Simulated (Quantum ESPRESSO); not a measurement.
TbO

The calculation's input:

```
&CONTROL
  calculation = 'scf'
  prefix = 'pwscf'
  outdir = './tmp'
  pseudo_dir = './pseudo'
  tprnfor = .true.
  disk_io = 'low'
/
&SYSTEM
  ibrav = 0
  nat = 2
  ntyp = 2
  ecutwfc = 55
  ecutrho = 440
  nbnd = 22
  occupations = 'smearing'
  smearing = 'gaussian'
  degauss = 0.00367493
  nspin = 2
  starting_magnetization(1) = 0.3158
  starting_magnetization(2) = 0
  nosym = .true.
/
&ELECTRONS
  conv_thr = 8d-08
  electron_maxstep = 120
  mixing_beta = 0.3
  mixing_ndim = 12
  startingpot = 'file'
  mixing_fixed_ns = 5
/
ATOMIC_SPECIES
Tb   158.9254 Tb.paw.z_19.atompaw.wentzcovitch.v1.2.upf
O     15.9990 O.pbe-n-kjpaw_psl.0.1.UPF
CELL_PARAMETERS angstrom
   0.0000000000    2.3383845500    2.3383845500
   2.3383845500    0.0000000000    2.3383845500
   2.3383845500    2.3383845500    0.0000000000
ATOMIC_POSITIONS crystal
Tb     0.5000000000    0.5000000000    0.5000000000
O      0.0000000000    0.0000000000    0.0000000000
K_POINTS automatic
4 4 4 0 0 0
HUBBARD {ortho-atomic}
U Tb-4f 5.0
```

Command:

```sh
OMP_NUM_THREADS=1 pw.x -in start.in > start.out
cp occup.txt tmp/pwscf.save/occup.txt
OMP_NUM_THREADS=1 pw.x -in pw.in > pw.out
OMP_NUM_THREADS=1 pp.x -in pp_density.in > pp_density.out
OMP_NUM_THREADS=1 pp.x -in pp_potential.in > pp_potential.out
OMP_NUM_THREADS=1 pp.x -in pp_spin.in > pp_spin.out
```

Below, planes, directions and counts refer to the conventional cell (a = 4.68 Å, b = 4.68 Å, c = 4.68 Å, α = 90.00°, β = 90.00°, γ = 90.00°).

Space group Fm-3m; a generated structure, not necessarily the stable one; built by placing these elements on a known structure type; spin-polarised.

Theory: Quantum ESPRESSO Kohn-Sham DFT of a periodic cell, PBE, DFT+U, SSSP 1.3 efficiency PBE (Quantum ESPRESSO).

The density is the valence pseudo-density of a pseudopotential calculation; it isn't the true density close to the nuclei.

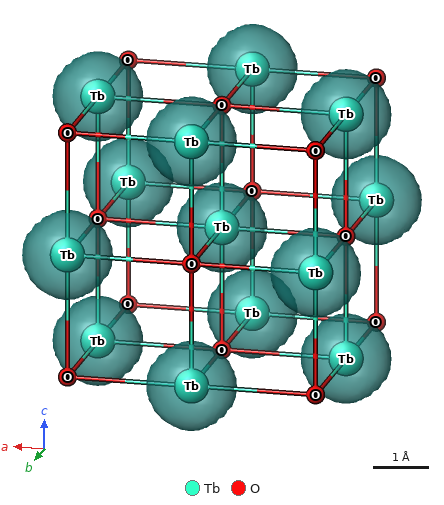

Figure 1. Isosurface of the spin density (up minus down) at +0.5 e/Å³ (teal), seen at an oblique angle. Sticks mark near contacts.

Which atoms carry the moments, and with what signs?

The spin density sits on Tb: +5.9 μB (×4) in one cell of 8 atoms: parallel moments, as they must be, since the calculation's own cell holds one magnetic site. The cell of the calculation (2 atoms) carries 6.0 μB of net spin moment.

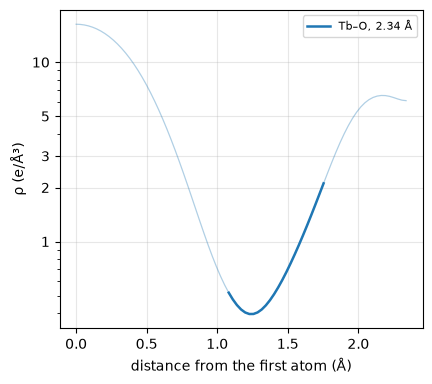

Figure 2. Valence charge density (pseudo) along straight lines between neighbouring atoms. Thin, pale parts lie inside the atomic spheres.

What can be read from the curves?

Tb–O (2.34 Å): the density is about 0.42 e/Å³ at the midpoint.

Run time: the PBE+U single point behind this (2 atoms in its input) took 5.2 min (wall time) on one thread of Arm Neoverse V2. The host was shared with other jobs. Quantum ESPRESSO was version 7.5.
